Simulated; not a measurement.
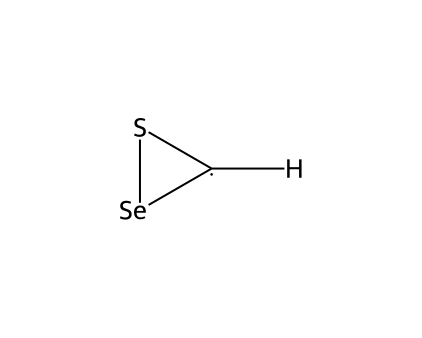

Simulated data, not a measurement (program: the program).

State: neutral, doublet.

Q: Transcribe the drawing into SMILES.

A: [CH]1S[Se]1

Q: What is the molecular formula?

A: CHSSe.

Q: An optimisation with PBE0-D4/def2-TZVP gave a structure of which point group?

A: C1.

The PBE0-D4/def2-TZVP relaxation behind this (4 atoms in its input) took 30 s of wall time on 2 threads of Arm Neoverse V1. The host was shared, and the program was a development build.
